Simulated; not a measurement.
**La: single-point calculation**

- system: La (Pm-3m, 1 atom in the cell)
- method: DFT, PBE, plane waves, PAW

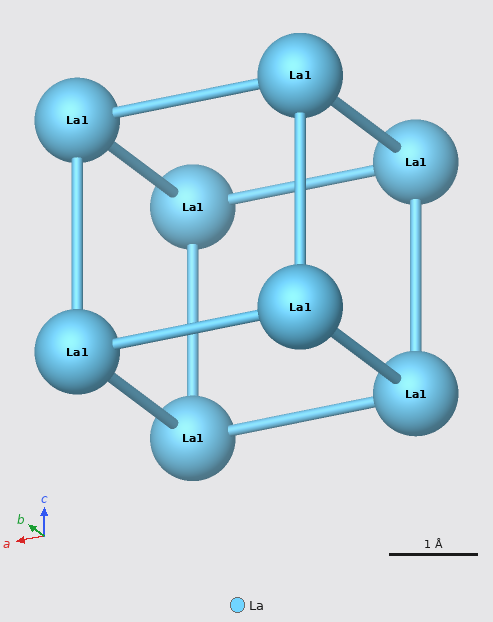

Fig. 1: The structure as given in the input (ball-and-stick view of the cell of the calculation, seen at an oblique angle; atoms are numbered from 1 in the order of the input). An atom can appear more than once, as a periodic image. Near neighbours in the periodic cell (some may lie outside the picture): La has 6 La at 2.88 Å.

## The input
```yaml
crystal:
  lattice:
    - [2.8849929868, 0.0, 0.0]
    - [0.0, 2.8849929868, 0.0]
    - [0.0, 0.0, 2.8849929868]
  atoms:
    - { symbol: La, position: [0.0, 0.0, 0.0] }
kpoints:
  mp_grid: { grid: [12, 12, 12] }
scf:
  occupations: { method: fermi_dirac, width: 0.08 }
  max_iter: "yes please"
hamiltonian:
  xc: pbe
  pseudopotentials: { kind: paw }
output:
  forces: true
  stress: true
  eigenvalues: true
  populations: true
```

Hardware: 1 thread of Arm Neoverse V1, 112 GiB of memory available, shared host.

Command:
```bash
dft run input.yaml --threads 1 --pin off --max-ram 2048MiB --backend cpu --events-out ev --progress --plain --runs-dir out
```

## What the program printed
```
Error: YAML parse error: error: line 12 column 13: invalid u64
  --> <input>:12:13
   |
10 | scf:
11 |   occupations: { method: fermi_dirac, width: 0.08 }
12 |   max_iter: "yes please"
   |             ^ invalid u64
13 | hamiltonian:
14 |   xc: pbe
   |
```

## What the run reported

```json
{"quantity": "outcome", "value": "refused by the program"}
{"quantity": "space group (tolerance 0.01 Å)", "value": "Pm-3m (221)"}
```

A setting was made wrong on purpose: a value of the wrong type. The program refused the input: “YAML parse error: error: line 12 column 13: invalid u64 --> <input>:12:13 | 10 | scf: 11 | occupations: { method: fermi_dirac, width: 0.08 } 12 | max_iter: "yes please" | ^ invalid u64 13 | hamiltonian: 14 | xc: pbe |”

Run time: the run behind this lasted 0.03 s of wall time on one thread of Arm Neoverse V1. The machine was shared, so the time is rough. The program was a development build.
